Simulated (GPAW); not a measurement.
# Where the electrons go in Mn₃AgN

Mn₃AgN (space group Pm3̄m, No. 221); a = 3.993 Å. Plotted is the PBE density from GPAW (a 550 eV cutoff and 6 × 6 × 6 k-points) minus the superposed densities of free spherical atoms, in a plane that holds the shortest Mn–N distance. The cell and the atoms were relaxed with PBE first. The run is spin-polarised and started ferromagnetic. Orange marks more electrons than in the free atoms, purple fewer; grey discs hide the 0.65 Å about each nucleus in or near the plane.

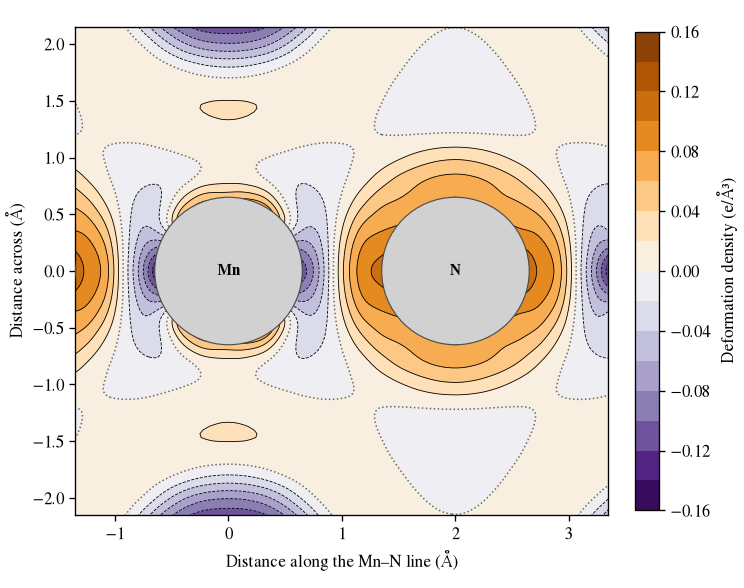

Mn and N are 2.00 Å apart. Halfway between them the deformation density is 0.041 e/Å³. Summed over the region nearest to each atom, the charges are N −0.34 e, Mn +0.05 e and Ag +0.19 e (positive: electrons lost). Charges counted in this way are much smaller than oxidation numbers. Whether Mn₃AgN takes this structure at room conditions isn't tested here.

Unless a measurement is named, the values are calculated.

Cost of the run (GPAW, SCF and density, PBE, spin-polarised, Mn3AgN, 5 atoms, k-mesh 6×6×6, cutoff 550 eV): 28 s of wall time on 4 MPI ranks of Arm Neoverse V2, shared host.
